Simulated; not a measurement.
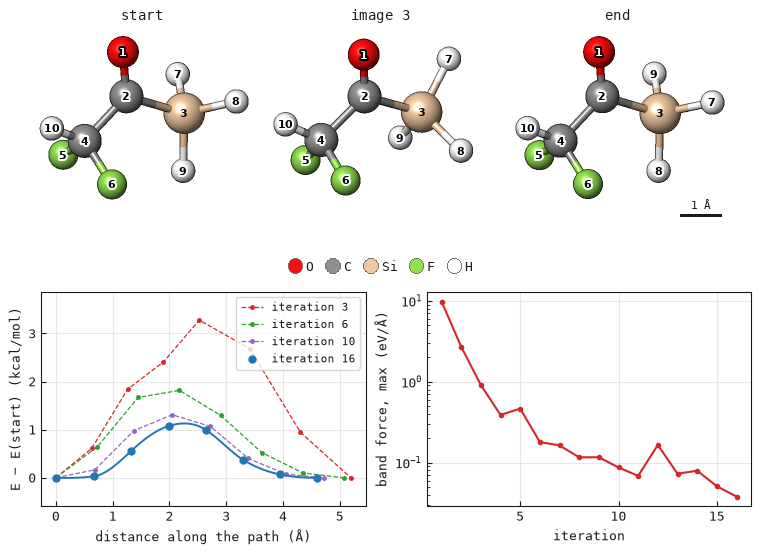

NEB run on C2H4F2OSi. Images are numbered from 0 (start) to 7 (end). The plot follows the band through its iterations. The picture is a ball-and-stick view, seen at a tilt.

Level of theory: RKS LDA/6-31G*. Run with 6 movable images; no climbing image; force threshold 0.05 eV/Å; iteration limit 60; starting path through a guess of the saddle point.

### Did the band converge, and can the barrier be trusted?

The run is converged, with reservations. The band converged in 16 iterations. The largest component of the band force went from 9.8 to 0.038 eV/Å. No image climbed, so unless symmetry puts the highest image on the saddle point, the true maximum along this path can be higher. The first iteration put the highest image at 86.35 kcal/mol. The two ends have the same energy, and the highest point, image 3, lies 1.08 kcal/mol above the start.

The LDA/6-31G* path search behind this (10 atoms in its input) needed 2 min of wall time on 2 threads of Arm Neoverse V1, with a peak memory of 0.14 GiB. The host was shared, and the program was a development build.
